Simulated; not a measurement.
Molecular dynamics of Si2H8O (part 1 of 3)

The run: molecular dynamics of Si2H8O. Method and program: RKS PBE/6-31G*.

It belongs to a series of runs on one base structure; here: dynamics from the highest image of the converged band.

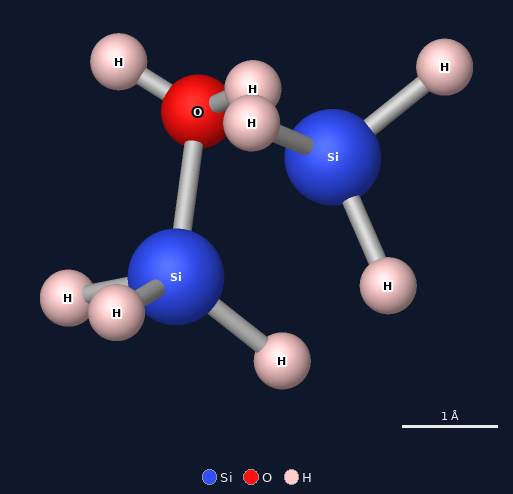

Fig. 1: The starting structure (ball-and-stick view, seen at an oblique angle). Bond lengths as drawn: H–O 0.99 to 1.10 Å, H–Si 1.49 to 1.51 Å and O–Si 1.91 Å.

## The input
```yaml
crystal:
  periodic: [false, false, false]
  atoms:
    - { symbol: Si, position_ang: [0.058191, -0.037761, -0.011595] }
    - { symbol: O, position_ang: [-0.1435, 0.228364, 1.868966] }
    - { symbol: H, position_ang: [-1.080801, 0.181895, 2.183941] }
    - { symbol: H, position_ang: [1.337821, 0.574089, -0.467125] }
    - { symbol: H, position_ang: [-1.022911, 0.998509, -0.229926] }
    - { symbol: H, position_ang: [-0.419024, -1.1865, -0.853337] }
    - { symbol: Si, position_ang: [1.430299, -2.238765, 1.058425] }
    - { symbol: H, position_ang: [0.556508, -3.458688, 0.886595] }
    - { symbol: H, position_ang: [2.324474, -2.218731, -0.157741] }
    - { symbol: H, position_ang: [2.357029, -2.56536, 2.210094] }
    - { symbol: H, position_ang: [0.389512, -0.725953, 1.993307] }
basis:
  gaussian: { orbitals: "6-31G*" }
hamiltonian:
  xc: pbe
md:
  timestep: 0.5
  n_steps: 200
  ensemble: nve
  temperature: 100.0
  initial_velocities: maxwell_boltzmann
  seed: 7369
```

Machine: 1 thread of Intel Xeon (Granite Rapids), 32 GiB of memory available, shared host.

Command:
```bash
dft run input.yaml --threads 1 --pin off --max-ram 2048MiB --backend cpu --events-out ev --progress --plain --runs-dir out
```

## Output
```
Engine: dft, x86_64-unknown-linux-gnu
Functional definition: PBE
  parameter kappa = 0.804
  parameter beta = 0.06672455060314922
  exchange = pbe_x(kappa = kappa, mu = beta*pi^2/3)
  correlation = pbe_c(beta = beta)
915 factors; their error is unknown
mean field evaluation 1: about -17914.8051 eV, gradient 4.2e1 eV
mean field evaluation 2: about -17905.9526 eV, gradient 8.3e1 eV
mean field evaluation 4: about -17918.4199 eV, gradient 2.9e0 eV
mean field evaluation 8: about -17918.4523 eV, gradient 6.2e-2 eV
mean field evaluation 16: about -17918.3762 eV, gradient 3.6e-5 eV
mean field -17918.37617347 eV, -658.4881788634 hartree, gradient 3.6e-5 eV, S^2 0.000000; 0 other end points of the search recorded, 0 dependent functions left out
the calculation of the forces begins
reference -17918.37621307 eV, -658.4881803189 hartree; 22, 22 occupied and 47, 47 virtual orbitals, 915 factors
md step     0: t =     0.00 fs  T =   100.0 K  F+E_penalty+E_count = -17918.37617347 eV  E_kin = 0.116334 eV  conserved = -17918.25983947 eV  (24 SCF iters)
these checks for a lower state are left out or cut short: starts, cluster_reference, orbital_swaps, neighbouring_geometries, increment
915 factors; their error is unknown
mean field -17918.37390835 eV, -658.4880956219 hartree, gradient 8.5e-5 eV, S^2 0.000000; 0 other end points of the search recorded, 0 dependent functions left out
the calculation of the forces begins
reference -17918.37394795 eV, -658.4880970770 hartree; 22, 22 occupied and 47, 47 virtual orbitals, 915 factors
md step     1: t =     0.50 fs  T =    98.1 K  F+E_penalty+E_count = -17918.37390835 eV  E_kin = 0.114074 eV  conserved = -17918.25983465 eV  (25 SCF iters)
[... from here on the SCF iterations and repeated set-up lines of each step are left out, up to the last step ...]
md step     2: t =     1.00 fs  T =    92.3 K  F+E_penalty+E_count = -17918.36721736 eV  E_kin = 0.107427 eV  conserved = -17918.25979076 eV  (25 SCF iters)
md step     3: t =     1.50 fs  T =    83.5 K  F+E_penalty+E_count = -17918.35686464 eV  E_kin = 0.097153 eV  conserved = -17918.25971135 eV  (25 SCF iters)
md step     4: t =     2.00 fs  T =    72.7 K  F+E_penalty+E_count = -17918.34417534 eV  E_kin = 0.084571 eV  conserved = -17918.25960468 eV  (26 SCF iters)
md step     5: t =     2.50 fs  T =    61.4 K  F+E_penalty+E_count = -17918.33089231 eV  E_kin = 0.071407 eV  conserved = -17918.25948530 eV  (26 SCF iters)
md step     6: t =     3.00 fs  T =    51.2 K  F+E_penalty+E_count = -17918.31893984 eV  E_kin = 0.059567 eV  conserved = -17918.25937327 eV  (26 SCF iters)
md step     7: t =     3.50 fs  T =    43.7 K  F+E_penalty+E_count = -17918.31010426 eV  E_kin = 0.050813 eV  conserved = -17918.25929145 eV  (26 SCF iters)
md step     8: t =     4.00 fs  T =    39.9 K  F+E_penalty+E_count = -17918.30567962 eV  E_kin = 0.046420 eV  conserved = -17918.25925913 eV  (21 SCF iters)
md step     9: t =     4.50 fs  T =    40.3 K  F+E_penalty+E_count = -17918.30617405 eV  E_kin = 0.046889 eV  conserved = -17918.25928507 eV  (22 SCF iters)
md step    10: t =     5.00 fs  T =    44.5 K  F+E_penalty+E_count = -17918.31117950 eV  E_kin = 0.051816 eV  conserved = -17918.25936359 eV  (23 SCF iters)
md step    11: t =     5.50 fs  T =    51.6 K  F+E_penalty+E_count = -17918.31946103 eV  E_kin = 0.059985 eV  conserved = -17918.25947625 eV  (26 SCF iters)
md step    12: t =     6.00 fs  T =    59.9 K  F+E_penalty+E_count = -17918.32923779 eV  E_kin = 0.069639 eV  conserved = -17918.25959886 eV  (25 SCF iters)
md step    13: t =     6.50 fs  T =    67.8 K  F+E_penalty+E_count = -17918.33855716 eV  E_kin = 0.078849 eV  conserved = -17918.25970862 eV  (25 SCF iters)
md step    14: t =     7.00 fs  T =    73.8 K  F+E_penalty+E_count = -17918.34565223 eV  E_kin = 0.085863 eV  conserved = -17918.25978894 eV  (25 SCF iters)
md step    15: t =     7.50 fs  T =    76.8 K  F+E_penalty+E_count = -17918.34920894 eV  E_kin = 0.089378 eV  conserved = -17918.25983077 eV  (25 SCF iters)
md step    16: t =     8.00 fs  T =    76.2 K  F+E_penalty+E_count = -17918.34852065 eV  E_kin = 0.088690 eV  conserved = -17918.25983102 eV  (25 SCF iters)
md step    17: t =     8.50 fs  T =    72.0 K  F+E_penalty+E_count = -17918.34354529 eV  E_kin = 0.083754 eV  conserved = -17918.25979125 eV  (25 SCF iters)
md step    18: t =     9.00 fs  T =    64.6 K  F+E_penalty+E_count = -17918.33488462 eV  E_kin = 0.075167 eV  conserved = -17918.25971721 eV  (25 SCF iters)
md step    19: t =     9.50 fs  T =    55.1 K  F+E_penalty+E_count = -17918.32369552 eV  E_kin = 0.064077 eV  conserved = -17918.25961807 eV  (26 SCF iters)
md step    20: t =    10.00 fs  T =    44.7 K  F+E_penalty+E_count = -17918.31153736 eV  E_kin = 0.052030 eV  conserved = -17918.25950736 eV  (25 SCF iters)
md step    21: t =    10.50 fs  T =    35.0 K  F+E_penalty+E_count = -17918.30015521 eV  E_kin = 0.040754 eV  conserved = -17918.25940148 eV  (26 SCF iters)
md step    22: t =    11.00 fs  T =    27.4 K  F+E_penalty+E_count = -17918.29121835 eV  E_kin = 0.031901 eV  conserved = -17918.25931746 eV  (26 SCF iters)
md step    23: t =    11.50 fs  T =    23.0 K  F+E_penalty+E_count = -17918.28605067 eV  E_kin = 0.026781 eV  conserved = -17918.25926964 eV  (23 SCF iters)
md step    24: t =    12.00 fs  T =    22.5 K  F+E_penalty+E_count = -17918.28540516 eV  E_kin = 0.026139 eV  conserved = -17918.25926623 eV  (22 SCF iters)
md step    25: t =    12.50 fs  T =    25.8 K  F+E_penalty+E_count = -17918.28933463 eV  E_kin = 0.030027 eV  conserved = -17918.25930716 eV  (22 SCF iters)
md step    26: t =    13.00 fs  T =    32.5 K  F+E_penalty+E_count = -17918.29719184 eV  E_kin = 0.037808 eV  conserved = -17918.25938400 eV  (22 SCF iters)
md step    27: t =    13.50 fs  T =    41.5 K  F+E_penalty+E_count = -17918.30776030 eV  E_kin = 0.048278 eV  conserved = -17918.25948217 eV  (23 SCF iters)
md step    28: t =    14.00 fs  T =    51.5 K  F+E_penalty+E_count = -17918.31948305 eV  E_kin = 0.059899 eV  conserved = -17918.25958412 eV  (23 SCF iters)
md step    29: t =    14.50 fs  T =    61.1 K  F+E_penalty+E_count = -17918.33073599 eV  E_kin = 0.071063 eV  conserved = -17918.25967346 eV  (26 SCF iters)
md step    30: t =    15.00 fs  T =    69.1 K  F+E_penalty+E_count = -17918.34008635 eV  E_kin = 0.080348 eV  conserved = -17918.25973807 eV  (26 SCF iters)
md step    31: t =    15.50 fs  T =    74.5 K  F+E_penalty+E_count = -17918.34648962 eV  E_kin = 0.086719 eV  conserved = -17918.25977057 eV  (25 SCF iters)
md step    32: t =    16.00 fs  T =    77.0 K  F+E_penalty+E_count = -17918.34940460 eV  E_kin = 0.089635 eV  conserved = -17918.25976982 eV  (25 SCF iters)
md step    33: t =    16.50 fs  T =    76.6 K  F+E_penalty+E_count = -17918.34881988 eV  E_kin = 0.089081 eV  conserved = -17918.25973875 eV  (25 SCF iters)
md step    34: t =    17.00 fs  T =    73.5 K  F+E_penalty+E_count = -17918.34520958 eV  E_kin = 0.085526 eV  conserved = -17918.25968364 eV  (26 SCF iters)
md step    35: t =    17.50 fs  T =    68.6 K  F+E_penalty+E_count = -17918.33943591 eV  E_kin = 0.079823 eV  conserved = -17918.25961253 eV  (26 SCF iters)
md step    36: t =    18.00 fs  T =    62.8 K  F+E_penalty+E_count = -17918.33261955 eV  E_kin = 0.073085 eV  conserved = -17918.25953456 eV  (26 SCF iters)
md step    37: t =    18.50 fs  T =    57.2 K  F+E_penalty+E_count = -17918.32599286 eV  E_kin = 0.066534 eV  conserved = -17918.25945915 eV  (26 SCF iters)
md step    38: t =    19.00 fs  T =    52.7 K  F+E_penalty+E_count = -17918.32074863 eV  E_kin = 0.061353 eV  conserved = -17918.25939527 eV  (26 SCF iters)
md step    39: t =    19.50 fs  T =    50.3 K  F+E_penalty+E_count = -17918.31789652 eV  E_kin = 0.058546 eV  conserved = -17918.25935058 eV  (22 SCF iters)
md step    40: t =    20.00 fs  T =    50.6 K  F+E_penalty+E_count = -17918.31814099 eV  E_kin = 0.058810 eV  conserved = -17918.25933056 eV  (22 SCF iters)
md step    41: t =    20.50 fs  T =    53.7 K  F+E_penalty+E_count = -17918.32179641 eV  E_kin = 0.062459 eV  conserved = -17918.25933719 eV  (25 SCF iters)
md step    42: t =    21.00 fs  T =    59.6 K  F+E_penalty+E_count = -17918.32875614 eV  E_kin = 0.069388 eV  conserved = -17918.25936831 eV  (26 SCF iters)
md step    43: t =    21.50 fs  T =    68.0 K  F+E_penalty+E_count = -17918.33852653 eV  E_kin = 0.079109 eV  conserved = -17918.25941733 eV  (26 SCF iters)
md step    44: t =    22.00 fs  T =    78.1 K  F+E_penalty+E_count = -17918.35032930 eV  E_kin = 0.090855 eV  conserved = -17918.25947394 eV  (25 SCF iters)
md step    45: t =    22.50 fs  T =    89.2 K  F+E_penalty+E_count = -17918.36326306 eV  E_kin = 0.103738 eV  conserved = -17918.25952528 eV  (25 SCF iters)
md step    46: t =    23.00 fs  T =   100.5 K  F+E_penalty+E_count = -17918.37650514 eV  E_kin = 0.116947 eV  conserved = -17918.25955767 eV  (25 SCF iters)
md step    47: t =    23.50 fs  T =   111.7 K  F+E_penalty+E_count = -17918.38952538 eV  E_kin = 0.129967 eV  conserved = -17918.25955876 eV  (25 SCF iters)
md step    48: t =    24.00 fs  T =   122.7 K  F+E_penalty+E_count = -17918.40227830 eV  E_kin = 0.142758 eV  conserved = -17918.25952013 eV  (25 SCF iters)
md step    49: t =    24.50 fs  T =   134.0 K  F+E_penalty+E_count = -17918.41533767 eV  E_kin = 0.155898 eV  conserved = -17918.25943929 eV  (25 SCF iters)
md step    50: t =    25.00 fs  T =   146.7 K  F+E_penalty+E_count = -17918.42994120 eV  E_kin = 0.170621 eV  conserved = -17918.25932042 eV  (25 SCF iters)
md step    51: t =    25.50 fs  T =   162.2 K  F+E_penalty+E_count = -17918.44792603 eV  E_kin = 0.188750 eV  conserved = -17918.25917636 eV  (24 SCF iters)
md step    52: t =    26.00 fs  T =   182.7 K  F+E_penalty+E_count = -17918.47154319 eV  E_kin = 0.212516 eV  conserved = -17918.25902769 eV  (24 SCF iters)
md step    53: t =    26.50 fs  T =   210.0 K  F+E_penalty+E_count = -17918.50316026 eV  E_kin = 0.244259 eV  conserved = -17918.25890081 eV  (25 SCF iters)
md step    54: t =    27.00 fs  T =   245.9 K  F+E_penalty+E_count = -17918.54487230 eV  E_kin = 0.286044 eV  conserved = -17918.25882810 eV  (25 SCF iters)
md step    55: t =    27.50 fs  T =   291.6 K  F+E_penalty+E_count = -17918.59803734 eV  E_kin = 0.339191 eV  conserved = -17918.25884668 eV  (25 SCF iters)
md step    56: t =    28.00 fs  T =   347.1 K  F+E_penalty+E_count = -17918.66275361 eV  E_kin = 0.403756 eV  conserved = -17918.25899807 eV  (24 SCF iters)
md step    57: t =    28.50 fs  T =   410.8 K  F+E_penalty+E_count = -17918.73728375 eV  E_kin = 0.477956 eV  conserved = -17918.25932746 eV  (24 SCF iters)
md step    58: t =    29.00 fs  T =   479.3 K  F+E_penalty+E_count = -17918.81744967 eV  E_kin = 0.557574 eV  conserved = -17918.25987561 eV  (23 SCF iters)
md step    59: t =    29.50 fs  T =   546.2 K  F+E_penalty+E_count = -17918.89612096 eV  E_kin = 0.635460 eV  conserved = -17918.26066062 eV  (23 SCF iters)
md step    60: t =    30.00 fs  T =   603.0 K  F+E_penalty+E_count = -17918.96308790 eV  E_kin = 0.701446 eV  conserved = -17918.26164211 eV  (23 SCF iters)
md step    61: t =    30.50 fs  T =   638.9 K  F+E_penalty+E_count = -17919.00587984 eV  E_kin = 0.743224 eV  conserved = -17918.26265630 eV  (23 SCF iters)
md step    62: t =    31.00 fs  T =   643.9 K  F+E_penalty+E_count = -17919.01240590 eV  E_kin = 0.749034 eV  conserved = -17918.26337168 eV  (25 SCF iters)
md step    63: t =    31.50 fs  T =   612.6 K  F+E_penalty+E_count = -17918.97600933 eV  E_kin = 0.712696 eV  conserved = -17918.26331305 eV  (24 SCF iters)
md step    64: t =    32.00 fs  T =   550.4 K  F+E_penalty+E_count = -17918.90231754 eV  E_kin = 0.640245 eV  conserved = -17918.26207282 eV  (24 SCF iters)
md step    65: t =    32.50 fs  T =   476.8 K  F+E_penalty+E_count = -17918.81446015 eV  E_kin = 0.554699 eV  conserved = -17918.25976070 eV  (24 SCF iters)
md step    66: t =    33.00 fs  T =   423.8 K  F+E_penalty+E_count = -17918.75035453 eV  E_kin = 0.493032 eV  conserved = -17918.25732237 eV  (24 SCF iters)
md step    67: t =    33.50 fs  T =   422.8 K  F+E_penalty+E_count = -17918.74805270 eV  E_kin = 0.491874 eV  conserved = -17918.25617849 eV  (23 SCF iters)
md step    68: t =    34.00 fs  T =   488.2 K  F+E_penalty+E_count = -17918.82502940 eV  E_kin = 0.567908 eV  conserved = -17918.25712159 eV  (23 SCF iters)
md step    69: t =    34.50 fs  T =   608.0 K  F+E_penalty+E_count = -17918.96691752 eV  E_kin = 0.707343 eV  conserved = -17918.25957463 eV  (24 SCF iters)
md step    70: t =    35.00 fs  T =   751.0 K  F+E_penalty+E_count = -17919.13576585 eV  E_kin = 0.873627 eV  conserved = -17918.26213869 eV  (23 SCF iters)
md step    71: t =    35.50 fs  T =   882.5 K  F+E_penalty+E_count = -17919.29038691 eV  E_kin = 1.026652 eV  conserved = -17918.26373452 eV  (24 SCF iters)
md step    72: t =    36.00 fs  T =   978.9 K  F+E_penalty+E_count = -17919.40290411 eV  E_kin = 1.138790 eV  conserved = -17918.26411364 eV  (24 SCF iters)
md step    73: t =    36.50 fs  T =  1031.5 K  F+E_penalty+E_count = -17919.46355142 eV  E_kin = 1.199939 eV  conserved = -17918.26361290 eV  (23 SCF iters)
md step    74: t =    37.00 fs  T =  1043.4 K  F+E_penalty+E_count = -17919.47654210 eV  E_kin = 1.213837 eV  conserved = -17918.26270516 eV  (24 SCF iters)
md step    75: t =    37.50 fs  T =  1024.3 K  F+E_penalty+E_count = -17919.45330698 eV  E_kin = 1.191568 eV  conserved = -17918.26173942 eV  (23 SCF iters)
md step    76: t =    38.00 fs  T =   985.3 K  F+E_penalty+E_count = -17919.40712279 eV  E_kin = 1.146225 eV  conserved = -17918.26089752 eV  (24 SCF iters)
md step    77: t =    38.50 fs  T =   936.9 K  F+E_penalty+E_count = -17919.35011851 eV  E_kin = 1.089885 eV  conserved = -17918.26023316 eV  (23 SCF iters)
md step    78: t =    39.00 fs  T =   887.5 K  F+E_penalty+E_count = -17919.29219671 eV  E_kin = 1.032464 eV  conserved = -17918.25973295 eV  (24 SCF iters)
md step    79: t =    39.50 fs  T =   843.8 K  F+E_penalty+E_count = -17919.24102687 eV  E_kin = 0.981666 eV  conserved = -17918.25936131 eV  (24 SCF iters)
md step    80: t =    40.00 fs  T =   810.9 K  F+E_penalty+E_count = -17919.20244291 eV  E_kin = 0.943358 eV  conserved = -17918.25908447 eV  (24 SCF iters)
md step    81: t =    40.50 fs  T =   792.5 K  F+E_penalty+E_count = -17919.18086008 eV  E_kin = 0.921976 eV  conserved = -17918.25888420 eV  (23 SCF iters)
md step    82: t =    41.00 fs  T =   791.5 K  F+E_penalty+E_count = -17919.17950694 eV  E_kin = 0.920748 eV  conserved = -17918.25875930 eV  (23 SCF iters)
md step    83: t =    41.50 fs  T =   809.5 K  F+E_penalty+E_count = -17919.20040601 eV  E_kin = 0.941677 eV  conserved = -17918.25872882 eV  (24 SCF iters)
md step    84: t =    42.00 fs  T =   846.9 K  F+E_penalty+E_count = -17919.24408615 eV  E_kin = 0.985259 eV  conserved = -17918.25882694 eV  (24 SCF iters)
md step    85: t =    42.50 fs  T =   902.6 K  F+E_penalty+E_count = -17919.30907955 eV  E_kin = 1.049983 eV  conserved = -17918.25909680 eV  (22 SCF iters)
md step    86: t =    43.00 fs  T =   972.8 K  F+E_penalty+E_count = -17919.39129909 eV  E_kin = 1.131718 eV  conserved = -17918.25958150 eV  (22 SCF iters)
md step    87: t =    43.50 fs  T =  1051.4 K  F+E_penalty+E_count = -17919.48345533 eV  E_kin = 1.223148 eV  conserved = -17918.26030750 eV  (22 SCF iters)
md step    88: t =    44.00 fs  T =  1129.1 K  F+E_penalty+E_count = -17919.57477113 eV  E_kin = 1.313510 eV  conserved = -17918.26126074 eV  (23 SCF iters)
md step    89: t =    44.50 fs  T =  1194.0 K  F+E_penalty+E_count = -17919.65136945 eV  E_kin = 1.389018 eV  conserved = -17918.26235109 eV  (23 SCF iters)
md step    90: t =    45.00 fs  T =  1233.1 K  F+E_penalty+E_count = -17919.69787471 eV  E_kin = 1.434511 eV  conserved = -17918.26336378 eV  (22 SCF iters)
md step    91: t =    45.50 fs  T =  1235.2 K  F+E_penalty+E_count = -17919.70088856 eV  E_kin = 1.436955 eV  conserved = -17918.26393312 eV  (22 SCF iters)
md step    92: t =    46.00 fs  T =  1195.7 K  F+E_penalty+E_count = -17919.65457444 eV  E_kin = 1.390966 eV  conserved = -17918.26360831 eV  (22 SCF iters)
md step    93: t =    46.50 fs  T =  1121.8 K  F+E_penalty+E_count = -17919.56717216 eV  E_kin = 1.305090 eV  conserved = -17918.26208233 eV  (23 SCF iters)
md step    94: t =    47.00 fs  T =  1035.9 K  F+E_penalty+E_count = -17919.46476253 eV  E_kin = 1.205151 eV  conserved = -17918.25961169 eV  (22 SCF iters)
md step    95: t =    47.50 fs  T =   970.7 K  F+E_penalty+E_count = -17919.38649639 eV  E_kin = 1.129266 eV  conserved = -17918.25723028 eV  (22 SCF iters)
md step    96: t =    48.00 fs  T =   956.4 K  F+E_penalty+E_count = -17919.36887121 eV  E_kin = 1.112607 eV  conserved = -17918.25626399 eV  (22 SCF iters)
md step    97: t =    48.50 fs  T =  1005.1 K  F+E_penalty+E_count = -17919.42650237 eV  E_kin = 1.169215 eV  conserved = -17918.25728747 eV  (22 SCF iters)
md step    98: t =    49.00 fs  T =  1104.0 K  F+E_penalty+E_count = -17919.54391859 eV  E_kin = 1.284315 eV  conserved = -17918.25960343 eV  (22 SCF iters)
md step    99: t =    49.50 fs  T =  1223.7 K  F+E_penalty+E_count = -17919.68542193 eV  E_kin = 1.423525 eV  conserved = -17918.26189712 eV  (22 SCF iters)
md step   100: t =    50.00 fs  T =  1333.2 K  F+E_penalty+E_count = -17919.81417042 eV  E_kin = 1.550919 eV  conserved = -17918.26325164 eV  (22 SCF iters)
md step   101: t =    50.50 fs  T =  1412.1 K  F+E_penalty+E_count = -17919.90628983 eV  E_kin = 1.642778 eV  conserved = -17918.26351137 eV  (22 SCF iters)
md step   102: t =    51.00 fs  T =  1453.7 K  F+E_penalty+E_count = -17919.95417455 eV  E_kin = 1.691159 eV  conserved = -17918.26301527 eV  (22 SCF iters)
md step   103: t =    51.50 fs  T =  1461.4 K  F+E_penalty+E_count = -17919.96224992 eV  E_kin = 1.700064 eV  conserved = -17918.26218622 eV  (22 SCF iters)
md step   104: t =    52.00 fs  T =  1443.7 K  F+E_penalty+E_count = -17919.94087848 eV  E_kin = 1.679546 eV  conserved = -17918.26133289 eV  (22 SCF iters)
md step   105: t =    52.50 fs  T =  1410.6 K  F+E_penalty+E_count = -17919.90162837 eV  E_kin = 1.641013 eV  conserved = -17918.26061558 eV  (23 SCF iters)
md step   106: t =    53.00 fs  T =  1370.7 K  F+E_penalty+E_count = -17919.85465028 eV  E_kin = 1.594570 eV  conserved = -17918.26007982 eV  (24 SCF iters)
```

Run time: the PBE/6-31G* dynamics run behind this (11 atoms in its input) took 3.3 min (wall time) on one thread of Intel Xeon 6975P-C (Granite Rapids). The machine was shared, so the time is rough. The program was a development build.
